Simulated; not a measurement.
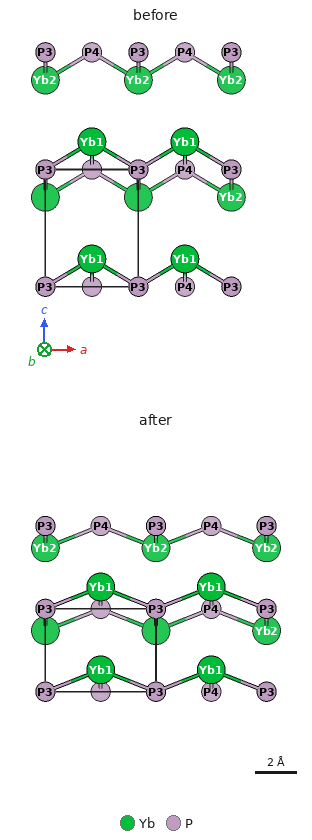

The structure of crystalline YbP (built on the PbO type) (coarse preliminary run) before (top) and after (bottom) a relaxation, at one scale.

A ball-and-stick model of the cell of the calculation, repeated 2 × 1 × 2 with one cell outlined, seen along the b axis.

The calculation used an electronic-structure code, DFT PBE+U, scalar-relativistic, plane waves, PAW.

Input
```yaml
crystal:
  lattice:
    - [4.5654632019, 0.0, 0.0]
    - [0.0, 4.5654632019, 0.0]
    - [0.0, 0.0, 5.7528636578]
  atoms:
    - { symbol: Yb, position: [0.5, 0.0, 0.2368], spin: 0.05 }
    - { symbol: Yb, position: [0.0, 0.5, 0.7632], spin: 0.05 }
    - { symbol: P, position: [0.0, 0.0, 0.0] }
    - { symbol: P, position: [0.5, 0.5, 0.0] }
basis:
  ecutwfc: 420
  ecutrho_ratio: 4
kpoints:
  mp_grid: { grid: [4, 4, 4] }
hamiltonian:
  xc: pbe
  hubbard: { sites: [{ species: Yb, l: f, u_eff: 6.0 }] }
scf:
  occupations: { method: gaussian, width: 0.05 }
  lower_state_search: "off"
output:
  forces: true
  stress: true
  eigenvalues: true
  populations: true
magnetization:
  spin_polarized: true
relax:
  f_tol: 0.04
  max_steps: 40
  cell: { stress_tol: 0.4, fix: [volume] }
checkpoint:
  read: start.run
  write: ck
  compress: false
  write_wavefunctions: false
  write_every: 100000
```

Run as
```bash
dft run input.yaml --threads 2 --pin off --max-ram 2662MiB --backend cpu --events-out ev --progress --plain --runs-dir out
```

Question: What changed between the two?

Answer: The largest moves relative to the cell, 0.11 Å, are those of Yb1 and Yb2. Yb2 goes along −c. P stays in place. The drawn cell changes at constant volume: a = b 4.565 → 5.429 Å (+18.9 %), c 5.753 → 4.068 Å (−29.3 %). Among the contacts that change: Yb1–P3 2.658 → 2.919 Å. Bond angles that change, for instance: P3–Yb1–P3 118.3° → 136.9°, Yb1–P3–Yb1 118.3° → 136.9°, P3–Yb1–P4 74.8° → 82.2°. The space group stays P4/nmm (No. 129). The energy falls by 1.011 eV per cell of the calculation in 11 accepted moves (13 points after the start). The largest force component goes from 0.89 to 0.00072 eV/Å. The pressure goes from 3.86 to −6.04 GPa. The SCF was repeated twice at an unchanged geometry on a basis and grid sized afresh for the cell, which shifted the energy by 39.0 meV per cell of the calculation at most. The program noted that the starting moments weren't kept. The run may lie on a higher electronic state than the lowest, so the end point isn't shown to be the ground-state structure.

Limits of the set-up: layers or molecules are held without a dispersion correction, so their spacing is unreliable.

Timing: the PBE+U fixed-volume relaxation behind this (4 atoms in its input) took 1.8 min of wall time on 2 threads of Arm Neoverse V2, with a peak memory of 0.54 GiB. The host was shared with other jobs. The program was a development build.
